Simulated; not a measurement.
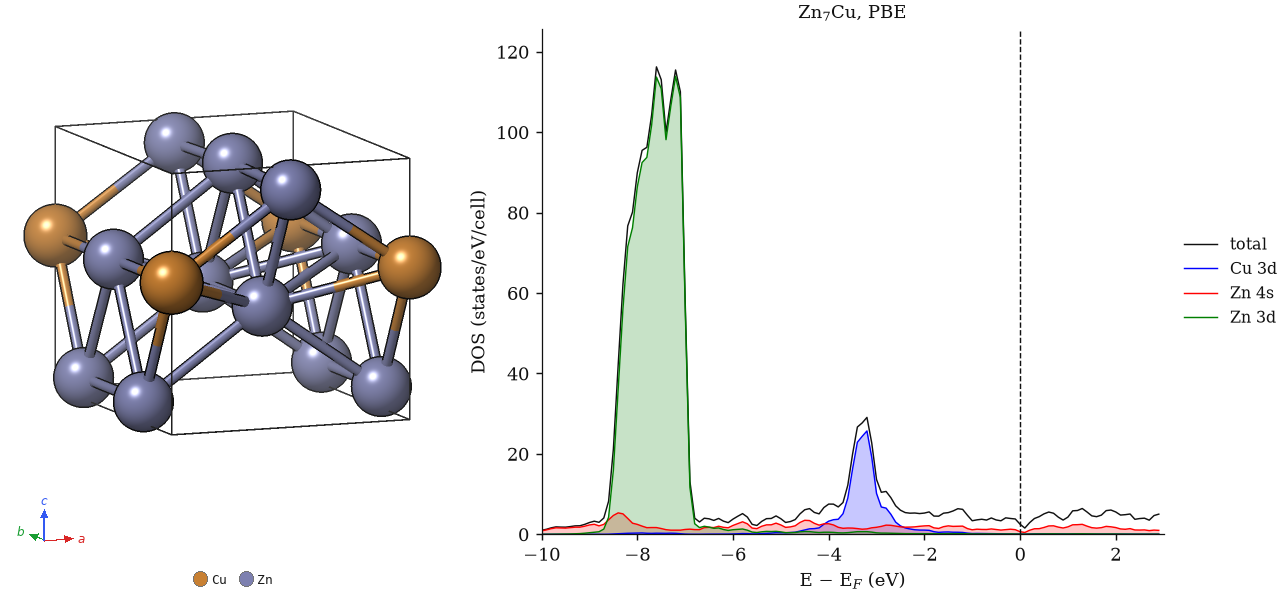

Density of states of Zn₇Cu, space group P1 (No. 1), 16 atoms in the cell, beside the structure. DFT PBE, scalar-relativistic, plane waves, PAW, no spin polarisation, 5×6×5 k mesh, 420 eV cutoff. Energies are counted from the Fermi level. The partial curves are projected on Löwdin-orthogonalised atomic shells; they sum to less than the total at higher energies, where shells without a projector contribute.

It is a metal. The density of states at the Fermi level isn't well fixed here: it changes fast, and within 0.3 eV it runs from 1.6 to 4.1 per eV and cell. Over the range shown, the centre of the Cu 3d weight lies 3.3 eV below the Fermi level, and the shell is essentially full. The tallest peak in the window is at −7.6 eV; by projected weight it is Zn 3d almost alone.

Timing: the PBE single point behind this (16 atoms in its input) needed 2 min of wall time on 4 threads of Arm Neoverse V2, with a peak memory of 1.8 GiB. The host was shared, so the time is rough. The program was a development build.
